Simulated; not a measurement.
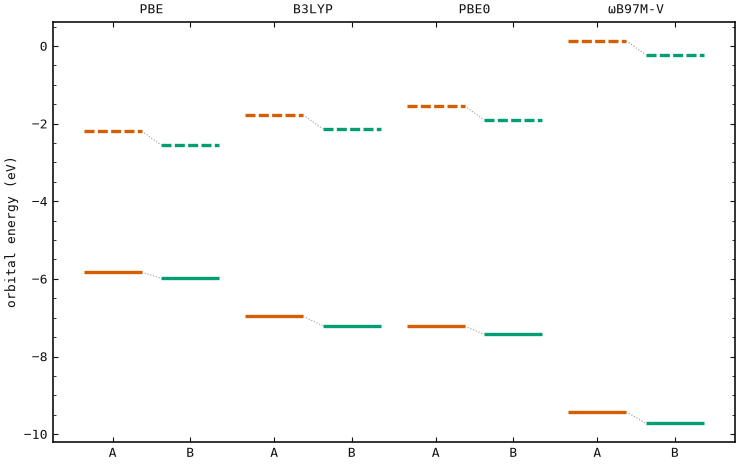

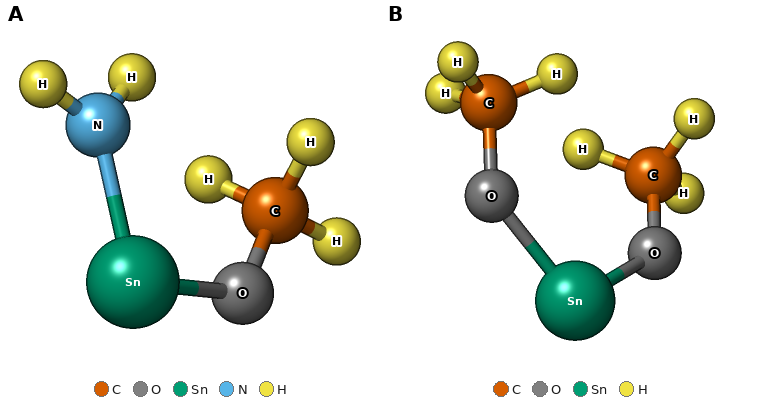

One change: A, CH₅NOSn (SMILES C[O][Sn][NH2]), becomes B, C₂H₆O₂Sn (SMILES C[O][Sn][O]C). NH₂ on Sn is replaced by CH₃O (bound through O). HOMO (solid) and LUMO (dashed) computed in def2-TZVPP at PBE0-D4/def2-TZVP geometries, both minima by their frequencies, gas phase. Empty levels above zero depend strongly on the basis.

Question: What does the change do to HOMO and LUMO?

Answer: PBE: the HOMO falls by 0.16 eV, the LUMO falls by 0.36 eV, and the separation goes from 3.63 to 3.44 eV. B3LYP: the HOMO falls by 0.24 eV, the LUMO falls by 0.36 eV, and the separation goes from 5.19 to 5.07 eV. PBE0: the HOMO falls by 0.21 eV, the LUMO falls by 0.36 eV, and the separation goes from 5.67 to 5.52 eV. ωB97M-V: the HOMO falls by 0.30 eV, the LUMO falls by 0.36 eV, and the separation goes from 9.56 to 9.50 eV.

Question: Do the functionals agree on the effect?

Answer: They agree on the direction for both levels; the HOMO shift lies between −0.30 and −0.16 eV and the LUMO shift between −0.36 and −0.36 eV, while the separations themselves differ by up to 6.1 eV between functionals.

Known limits of this run: core potentials past krypton; spin-orbit coupling is left out, and with Sn it can shift these values; one conformer of each flexible molecule.
